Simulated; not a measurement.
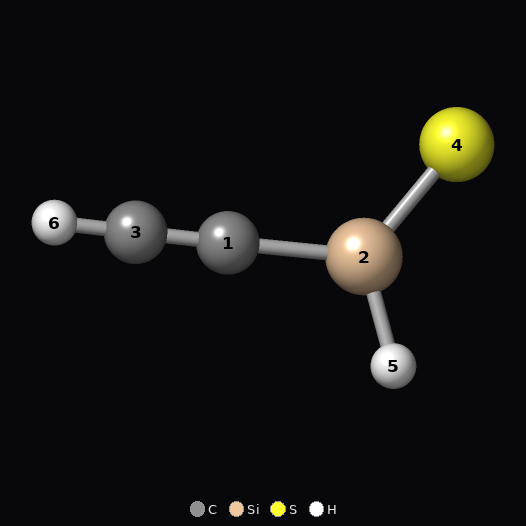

Computed geometry: PBE-D4/def2-SVP optimisation. No frequency run is at hand to confirm it as a minimum.

Estimate the angles Si2–C1–C3, C1–Si2–S4, C1–Si2–H5, S4–Si2–H5, C1–C3–H6.

```tsv
angle	degrees
Si2–C1–C3	179.2
C1–Si2–S4	125.0
C1–Si2–H5	109.1
S4–Si2–H5	125.9
C1–C3–H6	179.7
```

Timing: the run behind this (6 atoms in its input) needed 48 s (wall time) on 2 threads of Arm Neoverse V2. The host was shared, and the program was a development build.
